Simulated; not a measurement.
## Single-point calculation, with input and output: SiHO₂

- system: SiHO₂, multiplicity 2
- method: MP2/def2-TZVPP, UHF

The geometry was optimised with r2SCAN/def2-SVP.

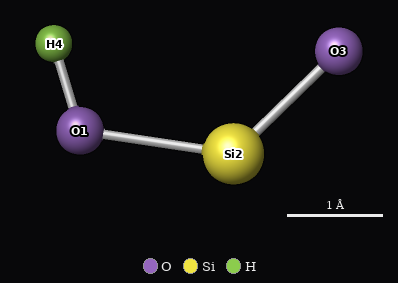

**Figure 1.** The input geometry (ball-and-stick view, seen on its broad side; atoms are numbered from 1 in the order of the input).

### Results in brief

- outcome: converged
- total energy: −439.907856 hartree
- SCF energy: −439.333949 hartree
- MP2 energy: −439.907856 hartree
- correlation energy: −0.573907 hartree
- basis functions: 118
- ⟨S²⟩: 0.766
- SCF solution under orbital rotations: stable
- hardware: 1 thread of Intel Xeon @ 2.50GHz (Skylake/Cascade Lake), 12 GiB of memory available, shared host
- wall time: 9 s
- peak memory: 0.2 GiB

### The input
```yaml
crystal:
  periodic: [false, false, false]
  atoms:
    - symbol: O
      position_ang: [-1.533062, -0.123057, -0.282146]
    - symbol: Si
      position_ang: [-0.124742, -0.604091, 0.436809]
    - symbol: O
      position_ang: [1.274733, 0.029343, 0.252389]
    - symbol: H
      position_ang: [-1.468029, 0.637305, -0.881853]
basis:
  gaussian:
    orbitals: def2-TZVPP
magnetization:
  spin_polarized: true
  initial_magnetization: 1
correlation:
  method: mp2
  frozen_orbitals: {H: 0, O: 1, Si: 5}
```

Command:
```bash
dft run job.yaml --threads 1 --pin off --max-ram 3480MiB --events-out events.jsonl --progress --plain --runs-dir runs
```

### Log
```
Functional definition: HF
  name "HF"
  exchange = exact_x
  correlation = 0
732 factors; integrals over basis functions are off by at most 9.4e-4 eV
mean field evaluation 1: about -11949.1716 eV, gradient 3.8e1 eV
mean field evaluation 2: about -11949.1748 eV, gradient 3.8e1 eV
mean field evaluation 4: about -11954.7247 eV, gradient 4.4e0 eV
mean field evaluation 8: about -11954.8844 eV, gradient 2.4e-1 eV
mean field evaluation 16: about -11953.2534 eV, gradient 1.2e-3 eV
mean field evaluation 32: about -11953.3629 eV, gradient 4.8e0 eV
mean field -11954.88577789 eV, -439.3339490250 hartree, gradient 6.0e-6 eV, S^2 0.766081; 5 other end points of the search recorded, 0 dependent functions left out
7 core orbitals not correlated: weight in the atoms' cores, before any rotation towards them, 1.000 or more for the frozen orbitals, at most 0.000 for the correlated occupied ones
reference -11954.88577789 eV, -439.3339490250 hartree; 9, 8 occupied and 102, 103 virtual orbitals, 732 factors
second order -15.61679472 eV of doubles, -0.00000000 eV of singles
Total energy: -11970.50257261 eV, -439.9078556453 hartree
```
